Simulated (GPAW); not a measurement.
**Property calculation of SbH₂Cl**

SbH₂Cl, SMILES [H][Sb]([H])[Cl], computed with PBE/real-space grid, RKS, scalar-relativistic datasets (GPAW 26.7.0).

The geometry comes from this level: GFN2-xTB.

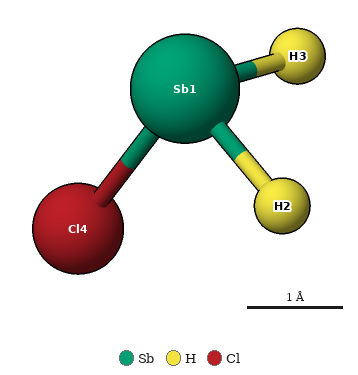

Fig. 1: The structure as given in the input (ball-and-stick view, seen at a tilt; atoms are numbered from 1 in the order of the input). Sticks mark near contacts. Bond lengths as drawn: Cl–Sb 2.34 Å and H–Sb 1.70 Å.

## The input (ClH2Sb_sp.py)
```python
import numpy as np
from ase.io import read
from ase.units import Debye
from gpaw import GPAW

# Geometry
mol = read('ClH2Sb.sdf')
mol.center(vacuum=4.5)

# GPAW settings
dft = GPAW(mode='fd', h=0.18, xc='PBE', maxiter=150, txt='-')
mol.calc = dft

energy = mol.get_potential_energy()
print(f'Energy = {energy:.5f} eV')
forces = mol.get_forces()
print('Forces (eV/Ang)')
for symbol, f in zip(mol.symbols, forces):
    print(f'{symbol:2} {f[0]:9.4f} {f[1]:9.4f} {f[2]:9.4f}')
dipole = mol.get_dipole_moment() / Debye
print(f'Dipole                  {np.linalg.norm(dipole):.3f} D')
homo, lumo = dft.get_homo_lumo()
print(f'HOMO: {homo:.3f} eV')
print(f'LUMO: {lumo:.3f} eV')
print(f'Gap = {lumo - homo:.3f} eV')
```

## File ClH2Sb.sdf
```

     RDKit          3D

  4  3  0  0  0  0  0  0  0  0999 V2000
    0.0579    0.1138    0.8142 Sb  0  0  0  0  0  3  0  0  0  0  0  0
    1.4517    0.1209   -0.1639 H   0  0  0  0  0  0  0  0  0  0  0  0
   -0.5700    1.3384   -0.1883 H   0  0  0  0  0  0  0  0  0  0  0  0
   -0.9396   -1.5731   -0.4620 Cl  0  0  0  0  0  0  0  0  0  0  0  0
  2  1  1  0
  3  1  1  0
  4  1  1  0
M  END
$$$$
```

Hardware: 1 thread of AMD EPYC (Zen 3), 189 GiB of memory available, shared host.

Launch command:
```bash
python ClH2Sb_sp.py
```

## The program's output
```
__  _  _
 | _ |_)|_||  |
 |__||  | ||/\| - 26.7.0

units:  Angstrom and eV
cores:  1
OpenMP: False

Versions:
  Python: 3.12.14
  ASE:    3.29.0
  Numpy:  2.5.5
  Scipy:  1.18.1
  Libxc:  7.0.0

Input parameters:
  mode=FD(),
  h=0.18,
  maxiter=150,
  xc=XC(name='PBE')

Diagonalizing LCAO Hamiltonian
Converting LCAO to fd mode
        .---------------------------.
       /|                           |
      / |                           |
     /  |                           |
    /   |                           |
   /    |                           |
  /     |                           |
 *      |                           |
 |      |                           |
 |      |         Sb                |
 |      |        H    H             |
 |      |                           |
 |      |      Cl                   |
 |      .---------------------------.
 |     /                           /
 |    /                           /
 |   /                           /
 |  /                           /
 | /                           /
 |/                           /
 *---------------------------*

Atoms  # Å, Bohr magnetons
|   | symbol |        x |        y |        z |    initial magnetic moments |
|---|--------|----------|----------|----------|-----------------------------|
| 0 |     Sb | 5.497500 | 6.186900 | 5.776200 | ( 0.0000,  0.0000,  0.0000) |
| 1 |      H | 6.891300 | 6.194000 | 4.798100 | ( 0.0000,  0.0000,  0.0000) |
| 2 |      H | 4.869600 | 7.411500 | 4.773700 | ( 0.0000,  0.0000,  0.0000) |
| 3 |     Cl | 4.500000 | 4.500000 | 4.500000 | ( 0.0000,  0.0000,  0.0000) |

Unit cell  # Å
| periodic |         x |         y |         z |   lengths |    angles |
|----------|-----------|-----------|-----------|-----------|-----------|
|       no | 11.391300 |  0.000000 |  0.000000 | 11.391300 | 90.000000 |
|       no |  0.000000 | 11.911500 |  0.000000 | 11.911500 | 90.000000 |
|       no |  0.000000 |  0.000000 | 10.276200 | 10.276200 | 90.000000 |

Number of symmetries: 1
Symmetry operations  # r_c * U_cc + t_c -> r_c
|   | kind |            matrix            |
|---|------|------------------------------|
| 0 |  E   |  1, 0, 0,  0, 1, 0,  0, 0, 1 |

BZ-sampling:
  Number of BZ points: 1
  Number of IBZ points: 1

  Monkhorst-Pack size: [1, 1, 1]
  Monkhorst-Pack shift: [0, 0, 0]

K-points  # in reciprocal-cell coordinates
|   |                                coordinates |     weight |
|---|--------------------------------------------|------------|
| 0 | (  0.00000000,   0.00000000,   0.00000000) | 1.00000000 |

Uniform wave function grid shape: (np.int64(63), np.int64(67), np.int64(55))
Spin-components: 1 (collinear spins)
Bands:           15
Projectors:      17
Spin-degeneracy: 2
Datatype:        float64

  Storage: CPU
  Wave functions: 27_858_600 bytes (27_858_600 per core)

Parallelization:
  kpt:    1
  domain: 1
  band:   1

Density:
  Valence electrons: 24.0
  Components: 1
  Grid points: [64 68 56]
  Charge: 0.0  # |e|

Potential:
  Grid points: [64 68 56]

species:
  Sb:
    name:    Antimony
    Z:       51.0
    valence: 15
    core:    36
    charge:  0.0  # [|e|]
    file:    Sb.PBE.gz
    compensation charges:
      type: gauss
      rc: 0.36  # [Å]
      lmax: 2
    cutoffs:
      filter: 2.23  # [Å]
      core: 2.23  # [Å]
    projectors
    | kind |    occ | energy [eV] | rcut [Å] |
    |------|--------|-------------|----------|
    |   5s |  2.000 |     -12.815 |    1.154 |
    |   5p |  3.000 |      -4.830 |    1.233 |
    |   4d | 10.000 |     -33.514 |    1.196 |
    |    s |        |      14.396 |    1.154 |
    |    p |        |      22.381 |    1.233 |
    |    d |        |      -6.303 |    1.196 |

    Using partial waves for Sb as LCAO basis

  H:
    name:    Hydrogen
    Z:       1.0
    valence: 1
    core:    0
    charge:  0.0  # [|e|]
    file:    H.PBE.gz
    compensation charges:
      type: gauss
      rc: 0.15  # [Å]
      lmax: 2
    cutoffs:
      filter: 0.85  # [Å]
      core: 0.53  # [Å]
    projectors
    | kind |    occ | energy [eV] | rcut [Å] |
    |------|--------|-------------|----------|
    |   1s |  1.000 |      -6.494 |    0.476 |
    |    s |        |      20.717 |    0.476 |
    |    p |        |       0.000 |    0.476 |

    Using partial waves for H as LCAO basis

  Cl:
    name:    Chlorine
    Z:       17.0
    valence: 7
    core:    10
    charge:  0.0  # [|e|]
    file:    Cl.PBE.gz
    compensation charges:
      type: gauss
      rc: 0.25  # [Å]
      lmax: 2
    cutoffs:
      filter: 1.40  # [Å]
      core: 1.49  # [Å]
    projectors
    | kind |    occ | energy [eV] | rcut [Å] |
    |------|--------|-------------|----------|
    |   3s |  2.000 |     -20.689 |    0.794 |
    |   3p |  5.000 |      -8.594 |    0.794 |
    |    s |        |       6.523 |    0.794 |
    |    p |        |      18.617 |    0.794 |
    |    d |        |       0.000 |    0.794 |

    Using partial waves for Cl as LCAO basis

Reference energy: -188861.487968  # eV

eigensolver:
  PPCG
  Converge bands: occupied
  niter=2

density mixing:
  MSR1-Mixer
  Pratt-step length: 0.05
  Maximum mixing coefficient: 0.75
  Old densities: 10
  SVD Regularization: 0.005
  Good broyden scale: 1.0
  Trust region scale: 1.0
  Backstep threshold: 4.0
  History deletion threshold: 6.0
  Fourier metric: weight=20.0, sigma=0.015

occupation numbers:
  # Zero width

FastPoissonSolver using
    Stencil: 6*3+1=19 point O(h^6) finite-difference Laplacian
    FFT axes: []
    FST axes: [np.int64(2), np.int64(0), np.int64(1)]

xc functional:
  name: PBE with 2 nearest neighbor stencil
interpolation: tri-quintic # 5. degree polynomial

Initialization done in: 7.971 s

convergence criteria:
- Maximum [total energy] change in last 3 cyles: 0.0005 eV / valence electron
- Maximum integral of absolute [dens]ity change: 0.0001 electrons / valence electron
- Maximum integral of absolute [eigenst]ate change: 4e-08 eV^2 / valence electron
maximum number of iterations: 150

SCF iterations
|iter     |     time |      energy | eigst |  dens |
|---------|----------|-------------|-------|-------|
|iter:   1| 00:00:10 |  -13.840147 | +0.89 |       |
|iter:   2| 00:00:15 |  -13.793245 | -0.42 | -1.05 |
|iter:   3| 00:00:19 |  -13.248946 | -0.09 | -1.08 |
|iter:   4| 00:00:23 |  -13.163424 | -0.51 | -1.53 |
|iter:   5| 00:00:27 |  -13.167646 | -1.32 | -1.96 |
|iter:   6| 00:00:31 |  -13.169607c| -2.01 | -2.36 |
|iter:   7| 00:00:36 |  -13.169900c| -2.75 | -2.71 |
|iter:   8| 00:00:40 |  -13.169948c| -3.46 | -3.28 |
|iter:   9| 00:00:44 |  -13.169954c| -4.28 | -3.80 |
|iter:  10| 00:00:48 |  -13.169955c| -4.90 | -4.37c|
|iter:  11| 00:00:52 |  -13.169955c| -5.64 | -4.69c|
|iter:  12| 00:00:56 |  -13.169955c| -6.31 | -4.99c|
|iter:  13| 00:01:01 |  -13.169955c| -6.85 | -5.35c|
|iter:  14| 00:01:05 |  -13.169955c| -7.62c| -5.40c|

Converged in 14 steps
SCF loop duration: 57.598 s (4.114 s/step)
Energy contributions relative to reference atoms: (reference = -188861.487968)

Energy contributions:
  Kinetic:          12.643998
  Coulomb:         -14.906006
  Zero:              0.286415
  External:          0.000000
  Xc:              -11.194362
  Entropy:           0.000000
  Spinorbit:         0.000000
  ----------------------------
  Free energy:     -13.169955
  Extrapolated:    -13.169955

dipole moment: (0.196215, 0.332783, 0.294512)  # |e|*Ang

Fermi level: -4.585
Eigenvalues  # (at kpt = [0.000, 0.000, 0.000])
| band index |      eig [eV] | occ [0-2] |
|------------|---------------|-----------|
|          0 |       -33.992 |     2.000 |
|        ... |               |           |
|          4 |       -33.698 |     2.000 |
|          5 |       -20.223 |     2.000 |
|          6 |       -14.518 |     2.000 |
|          7 |        -9.337 |     2.000 |
|          8 |        -9.031 |     2.000 |
|          9 |        -8.146 |     2.000 |
|         10 |        -7.351 |     2.000 |
|         11 |        -6.645 |     2.000 |
|         12 |        -2.525 |     0.000 |
|         13 |        -1.310 |     0.000 |
|         14 |        -0.834 |     0.000 |

Gap: 4.119 eV
Transition (v -> c):
  (s=0, k=0, n=11, [0.00, 0.00, 0.00]) -> (s=0, k=0, n=12, [0.00, 0.00, 0.00])
No difference between direct/indirect transitions
vacuum-level: 0.000  # V
Energy = -13.16996 eV

Forces  # eV/Ang
|        x |        y |        z |
|----------|----------|----------|
|  0.09435 |  0.16584 |  0.48191 |  # Sb   0
|  0.36848 |  0.01455 | -0.10506 |  # H    1
| -0.16288 |  0.32773 | -0.11685 |  # H    2
| -0.28326 | -0.51686 | -0.26255 |  # Cl   3

Force computation time: 0.263  # s
Forces (eV/Ang)
Sb    0.0944    0.1658    0.4819
H     0.3685    0.0145   -0.1051
H    -0.1629    0.3277   -0.1169
Cl   -0.2833   -0.5169   -0.2625
Dipole                  2.333 D
HOMO: -6.645 eV
LUMO: -2.525 eV
Gap = 4.119 eV
```

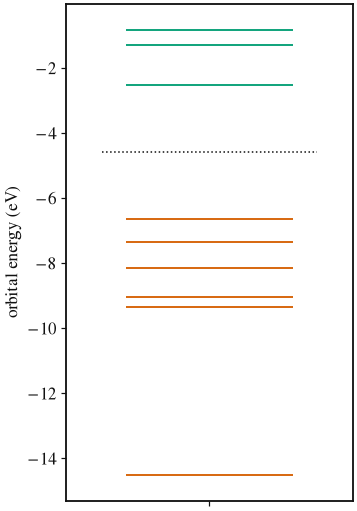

Fig. 2: Orbital energies near the frontier; the dotted line parts filled from empty levels, and levels within 0.02 eV of each other stand side by side. Highest filled −6.64 eV, lowest empty −2.53 eV, 4.11 eV apart.

## Results in brief

| quantity | value |
| --- | --- |
| outcome | converged |
| energy relative to the program's reference atoms | −13.1700 eV |
| largest force | 0.645 eV/Å |
| HOMO | −6.64 eV |
| LUMO | −2.53 eV |
| dipole moment | 2.33 D |
| wall time | 68 s |
| peak memory | 0.63 GiB |
